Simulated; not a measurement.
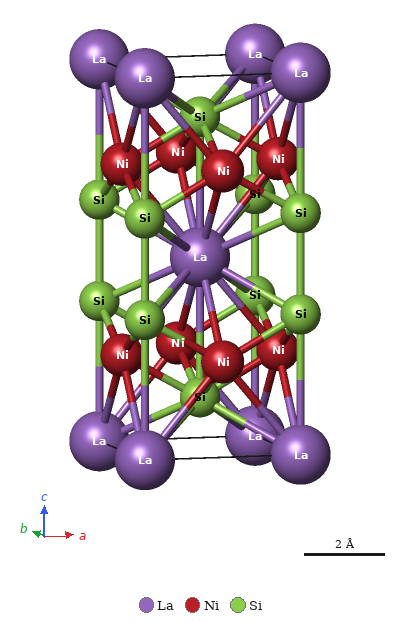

Figure 1. The structure as given in the input (ball-and-stick view of the cell 2 times as large as that of the calculation, set on its symmetry axes, seen slightly off an axis).

## LaNi₂Si₂: geometry relaxation (part 1 of 2)

The run: geometry relaxation of LaNi₂Si₂ (5 atoms in the cell). Method and program: DFT HSE06, scalar-relativistic, plane waves, PAW (unnamed code).

The run did not end well. It belongs to a series of runs on one base structure; here: volume 16.167 Å³/atom.

Input file:
```yaml
crystal:
  lattice:
    - [-2.0427829141, 2.0427829141, 4.8427093148]
    - [2.0427829141, -2.0427829141, 4.8427093148]
    - [2.0427829141, 2.0427829141, -4.8427093148]
  atoms:
    - { symbol: La, position: [0.0, 0.0, 0.0] }
    - { symbol: Ni, position: [0.75, 0.25, 0.5], spin: 0.2 }
    - { symbol: Ni, position: [0.25, 0.75, 0.5], spin: 0.2 }
    - { symbol: Si, position: [0.3672081698, 0.3672081698, 0.0] }
    - { symbol: Si, position: [0.6327918302, 0.6327918302, 0.0] }
basis:
  ecutwfc: 420
  ecutrho_ratio: 4
kpoints:
  mp_grid: { grid: [8, 8, 8] }
hamiltonian:
  xc: hse06
scf:
  occupations: { method: gaussian, width: 0.05 }
output:
  forces: true
  stress: true
  eigenvalues: true
  populations: true
magnetization:
  spin_polarized: true
relax:
  f_tol: 0.01
  max_steps: 40
  cell: { stress_tol: 0.1, fix: [volume] }
```

Machine: 4 threads of Arm Neoverse V2, 24 GiB of memory available, shared host.

Launched with:
```bash
dft run input.yaml --threads 4 --pin off --max-ram 8192MiB --backend cpu --events-out ev --progress --plain --runs-dir out
```

The program's output:
```
La: projections on atomic orbitals take those of the free atom [Kr 4d10] 4f0 5s2 5p6 5d1 6s2, of charge +0.00 (hamiltonian.pseudopotentials.projection_atoms); the dataset's partial waves leave at most 1.9e-5 of an orbital's norm unspanned inside its sphere
Engine: dft, aarch64-unknown-linux-gnu
Pseudopotentials: kind: paw
Pseudopotential: La, paw, valence charge 11, recommended cutoff 420 eV (normal), La.paw
Pseudopotential: Ni, paw, valence charge 18, recommended cutoff 420 eV (normal), Ni.paw
Pseudopotential: Si, paw, valence charge 4, recommended cutoff 420 eV (normal), Si.paw
Functional definition: HSE06
  parameter a = 0.25
  parameter omega = 0.11/bohr
  exchange = pbe_x - a*pbe_x_sr(omega) + a*exact_x_sr(omega)
  correlation = pbe_c
Crystal: 5 atoms, lattice volume = 80.834 Å³
Basis set: ecut = 420 eV, 1629 PW (Γ), exchange–correlation on 80×80×80 points (8 copies of the dense FFT grid, shifted against one another)
Bands: 34, of which v1, the nominal top of the filled ones, is band 28 counted from 1 (27 counted from 0)
Symmetry: 16 space group operations
Space group: I4/mmm (ITA 139), of the structure as read, at distance tolerance 4.3e-5 Å
Magnetic group: BNS 139.531 (UNI 1191), of the structure as read, at distance tolerance 4.3e-5 Å
k-points: 59 of 512
Non-local potential: La, projectors of the file, l = 0: 3, l = 1: 2, l = 2: 2, l = 3: 3
Non-local potential: Ni, projectors of the file, l = 0: 3, l = 1: 2, l = 2: 3, l = 3: 1
Non-local potential: Si, projectors of the file, l = 0: 2, l = 1: 2, l = 2: 2
PAW form: soft (Blöchl's): semilocal exchange-correlation on the pseudo side does not see the compensation charge
PAW frozen core: La, regenerated for the run's functional, and the local potential with it (the file was generated under x = pbe(κ = 0.804, μ = 0.2195149727645171), c = pbe(β = 0.06672455060314922))
PAW frozen core: Ni, regenerated for the run's functional, and the local potential with it (the file was generated under x = pbe(κ = 0.804, μ = 0.2195149727645171), c = pbe(β = 0.06672455060314922))
PAW frozen core: Si, regenerated for the run's functional, and the local potential with it (the file was generated under x = pbe(κ = 0.804, μ = 0.2195149727645171), c = pbe(β = 0.06672455060314922))
PAW one-centre angular grid: La, 590 points (default); XC on 64 Gauss nodes
PAW one-centre angular grid: Ni, 590 points (default); XC on 96 Gauss nodes
PAW one-centre angular grid: Si, 110 points (default); XC on 64 Gauss nodes
Initial density: superposition of atomic densities (chi_scale 0.1, normalization cell, long waves kept (reshape's long-wave potential 0.00 eV rms))
Starting moments: Σ|m| = 0.4 μB on 2 of 5 sites
Initial wavefunctions: pseudopotential atomic-orbital guess
Functional: x = pbe(κ = 0.804, μ = 0.2195149727645171), c = pbe(β = 0.06672455060314922), warm-up for x = pbe(κ = 0.804, μ = 0.2195149727645171) + 0.25 (exact − pbe) at short range (hse, ω = 0.20786987370883472 Å⁻¹), c = pbe(β = 0.06672455060314922); HSE06 as pw.x's `hse` composes it (authors' and Libxc's form: `xc: wpbeh`)
iter 1 solved again at ethr=1.34e-2 eV; its pass at ethr=1.00e-1 eV (dr2=7.37e0 eV) is discarded
SCF iter   1: F=—  HF=-19205.598490 eV  |F-HF|=—  |Δ(HF+E_count)|=         —  Δρ=5.44e-2 (↑5.44e-2 ↓5.19e-2)  dr2=7.11e0  dr2_m=5.32e-3  M=0.318 μB ∫|m|=0.339 μB  β_m=0.30  ethr=1.34e-2  ⟨swp⟩=2.8  Hψ=20008  notcnv=0
preconditioner: auto → Kerker (q_TF=auto, 2.559 Å⁻¹)  [metal: Δε(μ)=0.013 eV  Ē_g=6.965 eV  σ=0.050 eV  W_gap=0.14  n_scr=30 (ndim 8)  ℏωp=25.1 eV  f_vac=0.000  D(μ)=5.76/eV (n_scr^D=76)]
spin=Collinear: Kerker preconditioning applied to the charge; magnetization (m = ρ↑ − ρ↓) channel mixes plain (no charge-response kernel on spin).
SCF iter   2: F=—  HF=-19205.330916 eV  |F-HF|=—  |Δ(HF+E_count)|=   2.68e-1  Δρ=4.99e-2 (↑3.36e-2 ↓4.99e-2)  dr2=4.00e0  dr2_m=5.39e-2  M=0.151 μB ∫|m|=0.159 μB  β_m=0.30  ethr=1.29e-2  ⟨swp⟩=4.8  Hψ=10242  notcnv=0
SCF iter   3: F=—  HF=-19204.969096 eV  |F-HF|=—  |Δ(HF+E_count)|=   3.62e-1  Δρ=1.62e-2 (↑9.18e-3 ↓1.62e-2)  dr2=4.34e-1  dr2_m=1.84e-2  M=0.165 μB ∫|m|=0.173 μB  β_m=0.30  ethr=7.28e-3  ⟨swp⟩=2.7  Hψ=8151  notcnv=0  defer=5
SCF iter   4: F=—  HF=-19205.129212 eV  |F-HF|=—  |Δ(HF+E_count)|=   1.60e-1  Δρ=2.64e-2 (↑2.64e-2 ↓1.96e-2)  dr2=1.17e0  dr2_m=9.15e-3  M=0.152 μB ∫|m|=0.174 μB  β_m=0.30  ethr=7.89e-4  ⟨swp⟩=5.8  Hψ=13554  notcnv=0  defer=13
iter 5 solved again at ethr=2.54e-5 eV; its pass at ethr=7.89e-4 eV (dr2=1.39e-2 eV) is discarded
SCF iter   5: F=—  HF=-19205.026644 eV  |F-HF|=—  |Δ(HF+E_count)|=   1.03e-1  Δρ=5.29e-3 (↑1.96e-3 ↓5.29e-3)  dr2=1.81e-2  dr2_m=7.87e-3  M=0.156 μB ∫|m|=0.161 μB  β_m=0.30  ethr=2.54e-5  ⟨swp⟩=7.0  Hψ=21873  notcnv=0  defer=104
eigensolver tolerance schedule calibrated: the retry pair's looser diagonalisation under-reported the residual by θ = 0.23 (0.15/decade); ethr = c·dr2/N_el runs at the constant in force after the calibration composes with the one it found (an armed cap, an earlier calibration), c = 4.3e-2
SCF iter   6: F=—  HF=-19205.028640 eV  |F-HF|=—  |Δ(HF+E_count)|=   2.00e-3  Δρ=3.06e-3 (↑3.06e-3 ↓2.74e-3)  dr2=7.94e-4  dr2_m=6.09e-3  M=0.137 μB ∫|m|=0.144 μB  β_m=0.30  ethr=1.40e-5  ⟨swp⟩=4.6  Hψ=11667  notcnv=0  defer=11
SCF iter   7: F=—  HF=-19205.031156 eV  |F-HF|=—  |Δ(HF+E_count)|=   2.52e-3  Δρ=4.94e-3 (↑4.94e-3 ↓5.77e-4)  dr2=1.67e-2  dr2_m=4.82e-3  M=0.120 μB ∫|m|=0.128 μB  β_m=0.30  ethr=6.15e-7  ⟨swp⟩=5.4  Hψ=13971  notcnv=0  defer=8
SCF iter   8: F=—  HF=-19205.029621 eV  |F-HF|=—  |Δ(HF+E_count)|=   1.54e-3  Δρ=2.72e-3 (↑1.65e-3 ↓2.72e-3)  dr2=7.33e-4  dr2_m=3.52e-3  M=0.114 μB ∫|m|=0.120 μB  β_m=0.30  ethr=6.15e-7  ⟨swp⟩=5.5  Hψ=14198  notcnv=0  defer=1
Mixer restart at iter 8: flushing history
spin-set hold released at iteration 8 (site moments contracting): the magnetisation degrees of freedom join the quasi-Newton model from the next iteration; the mixer history was flushed
SCF iter   9: F=—  HF=-19205.029926 eV  |F-HF|=—  |Δ(HF+E_count)|=   3.05e-4  Δρ=2.02e-3 (↑1.89e-3 ↓2.02e-3)  dr2=3.01e-5  dr2_m=2.82e-3  M=0.103 μB ∫|m|=0.109 μB  β_m=0.65  ethr=5.68e-7  ⟨swp⟩=3.0  Hψ=8208  notcnv=0  defer=2
SCF iter  10: F=—  HF=-19205.031697 eV  |F-HF|=—  |Δ(HF+E_count)|=   1.77e-3  Δρ=3.43e-3 (↑1.22e-3 ↓3.43e-3)  dr2=1.26e-2  dr2_m=9.45e-4  M=0.072 μB ∫|m|=0.075 μB  β_m=0.40  ethr=2.33e-8  ⟨swp⟩=6.5  Hψ=17012  notcnv=0  defer=1
SCF iter  11: F=—  HF=-19205.030883 eV  |F-HF|=—  |Δ(HF+E_count)|=   8.14e-4  Δρ=1.38e-3 (↑1.38e-3 ↓3.23e-4)  dr2=1.65e-3  dr2_m=2.48e-4  M=0.039 μB ∫|m|=0.042 μB  β_m=0.78  ethr=2.33e-8  ⟨swp⟩=7.2  Hψ=17784  notcnv=0  defer=1
SCF iter  12: F=—  HF=-19205.031059 eV  |F-HF|=—  |Δ(HF+E_count)|=   1.76e-4  Δρ=1.10e-3 (↑1.10e-3 ↓6.33e-4)  dr2=1.81e-3  dr2_m=4.57e-5  M=0.018 μB ∫|m|=0.019 μB  β_m=0.84  ethr=2.33e-8  ⟨swp⟩=5.4  Hψ=13035  notcnv=0  defer=1
SCF iter  13: F=—  HF=-19205.030929 eV  |F-HF|=—  |Δ(HF+E_count)|=   1.30e-4  Δρ=7.49e-5 (↑7.49e-5 ↓3.71e-5)  dr2=1.05e-6  dr2_m=2.20e-6  M=0.005 μB ∫|m|=0.005 μB  β_m=0.85  ethr=2.33e-8  ⟨swp⟩=6.0  Hψ=14155  notcnv=0  defer=1
SCF iter  14: F=—  HF=-19205.030931 eV  |F-HF|=—  |Δ(HF+E_count)|=   1.76e-6  Δρ=4.04e-5 (↑1.64e-5 ↓4.04e-5)  dr2=1.75e-6  dr2_m=2.23e-7  M=0.002 μB ∫|m|=0.002 μB  β_m=0.93  ethr=8.10e-10  ⟨swp⟩=5.2  Hψ=12699  notcnv=0
SCF iter  15: F=—  HF=-19205.030931 eV  |F-HF|=—  |Δ(HF+E_count)|=   1.68e-7  Δρ=5.70e-6 (↑2.62e-6 ↓5.70e-6)  dr2=3.77e-8  dr2_m=4.90e-9  M=0.000 μB ∫|m|=0.000 μB  β_m=0.88  ethr=8.10e-10  ⟨swp⟩=4.1  Hψ=9507  notcnv=0
SCF iter  16: F=—  HF=-19205.030931 eV  |F-HF|=—  |Δ(HF+E_count)|=   1.18e-8  Δρ=7.46e-7 (↑7.46e-7 ↓5.62e-7)  dr2=7.80e-10  dr2_m=9.96e-11  M=0.000 μB ∫|m|=0.000 μB  β_m=0.89  ethr=2.92e-11  ⟨swp⟩=5.0  Hψ=12029  notcnv=0
SCF iter  17: F=-19205.030931 eV  HF=-19205.030931 eV  |F-HF|=1.82e-11  |Δ(HF+E_count)|=  3.20e-10  Δρ=1.80e-7 (↑1.75e-7 ↓1.80e-7)  dr2=1.01e-10  dr2_m=3.81e-12  M=0.000 μB ∫|m|=0.000 μB  ethr=1.89e-12 (applied; sched 1.00e-12)  ⟨swp⟩=3.8  Hψ=10140  notcnv=0
SCF 1 converged in 17 iterations: F = -19205.030931 eV  dr2 = 1.01e-10
  greatest PAW one-centre occupation: 1.001 electrons in one spin orbital (limit 2), on the Ni atom at site 1 (counted from 0), in its partial waves of l = 1
the exchange loop starts from a state that holds at most 0.1 of the starting moments in size: the semilocal warm-up ended with an absolute magnetisation of 6.0e-6 μB, where they sum to 0.4 μB in size (2 sites). The loop is not seeded from them.
Initial density: handed on by an earlier stage of this run
Starting moments: Σ|m| = 0.4 μB on 2 of 5 sites; this step starts from the density that it was given
Initial wavefunctions: those handed on with the density
Functional: x = pbe(κ = 0.804, μ = 0.2195149727645171) + 0.25 (exact − pbe) at short range (hse, ω = 0.20786987370883472 Å⁻¹), c = pbe(β = 0.06672455060314922); HSE06 as pw.x's `hse` composes it (authors' and Libxc's form: `xc: wpbeh`)
Exchange kernel: α = 0.2500, screened, ω = 0.2079 Å⁻¹, Wigner–Seitz truncation, v(0) = 1046.9320 eV·Å³, q-mesh 8×8×8, nearest image of the exchange supercell L = 32.68 Å, pair-density grid 24×24×24, without the augmentation charges, whose exchange is taken in its separable form by FFT convolution over the k-point mesh (sized by the pseudopotential files, 30×32×24 at the most), smooth part of the exact exchange by density-matrix convolution
Frozen-core exchange: fock
iter 1 solved again at ethr=2.27e-3 eV; its pass at ethr=1.00e-1 eV (dr2=2.93e0 eV) is discarded
```

The HSE06 fixed-volume relaxation behind this (5 atoms in its input) was stopped at its time limit after 11 min of wall time on 4 threads of Arm Neoverse V2. The machine was shared with other jobs. The unnamed code was a development build.
